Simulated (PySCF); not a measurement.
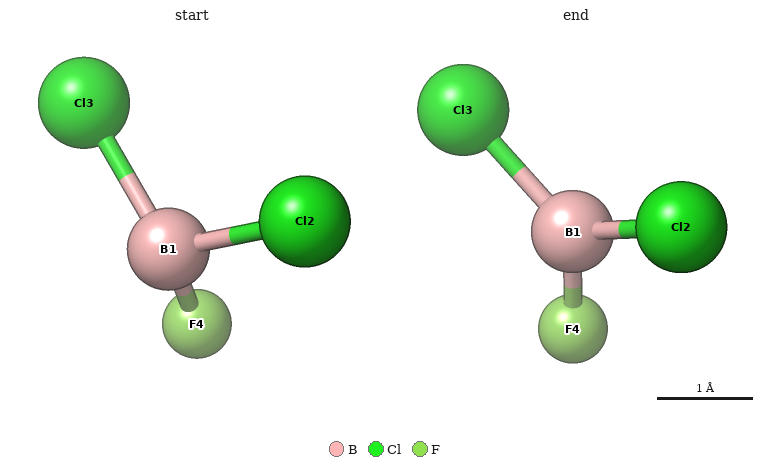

The structure of BCl2F before (left) and after (right) a relaxation, at one scale.

A ball-and-stick model, seen from a free direction.

It is one of the separated products of a reaction.

Level of theory: RKS PBE0-D4/def2-TZVP, density fitting in PySCF 2.14.0. 

Question: Summarise the run.

Answer: The energy falls by 103.1 kJ/mol in 12 geometry steps. B1 moves most after the best rigid fit: 0.33 Å. Largest moves by element: B 0.33 Å, F 0.13 Å, Cl 0.10 Å. Among the contacts that change: B1–Cl2 1.838 → 1.739 Å, B1–F4 1.360 → 1.310 Å. Bond angles that change, for instance: Cl2–B1–Cl3 113.4° → 121.5°, Cl2–B1–F4 113.2° → 119.3°.

Time and hardware: a run of the PBE0-D4/def2-TZVP relaxation behind this (4 atoms in its input) took 55 s of wall time on 4 threads of Arm Neoverse V2. The host was shared with other jobs.
